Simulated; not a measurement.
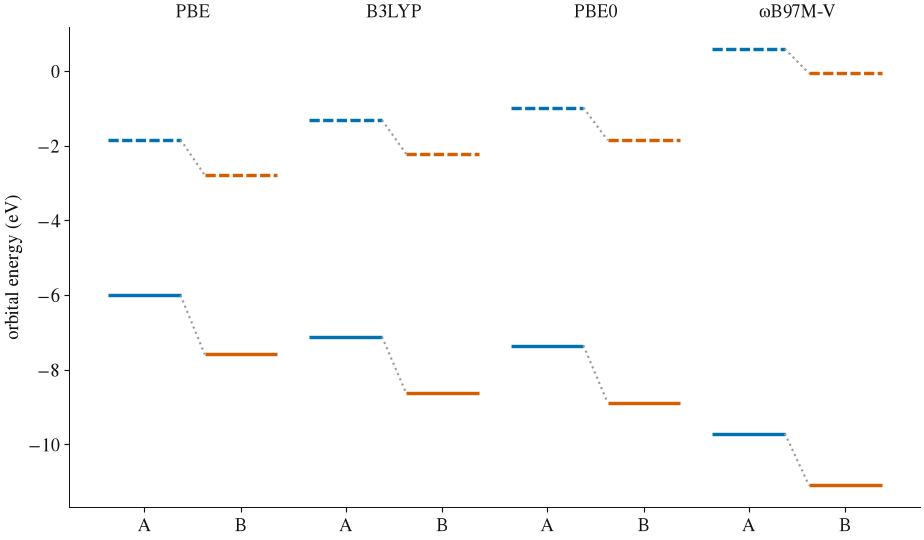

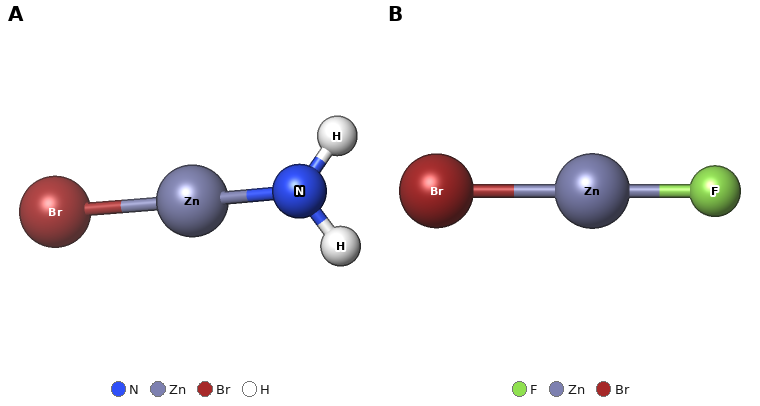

One change: A, ZnNH₂Br (SMILES [NH2][Zn][Br]), becomes B, ZnBrF (SMILES [F][Zn][Br]). NH₂ on Zn is replaced by F. HOMO (solid) and LUMO (dashed) computed in def2-TZVPP at PBE0-D4/def2-TZVP geometries, both minima by their frequencies, gas phase. Empty levels above zero depend strongly on the basis.

What does the change do to HOMO and LUMO?

Answer. PBE: the HOMO falls by 1.59 eV, the LUMO falls by 0.95 eV, and the separation goes from 4.16 to 4.80 eV. B3LYP: the HOMO falls by 1.51 eV, the LUMO falls by 0.90 eV, and the separation goes from 5.80 to 6.41 eV. PBE0: the HOMO falls by 1.53 eV, the LUMO falls by 0.87 eV, and the separation goes from 6.37 to 7.03 eV. ωB97M-V: the HOMO falls by 1.39 eV, the LUMO falls by 0.66 eV, and the separation goes from 10.31 to 11.03 eV.

Do the functionals agree on the effect?

Answer. They agree on the direction for both levels; the HOMO shift lies between −1.59 and −1.39 eV and the LUMO shift between −0.95 and −0.66 eV, while the separations themselves differ by up to 6.2 eV between functionals.
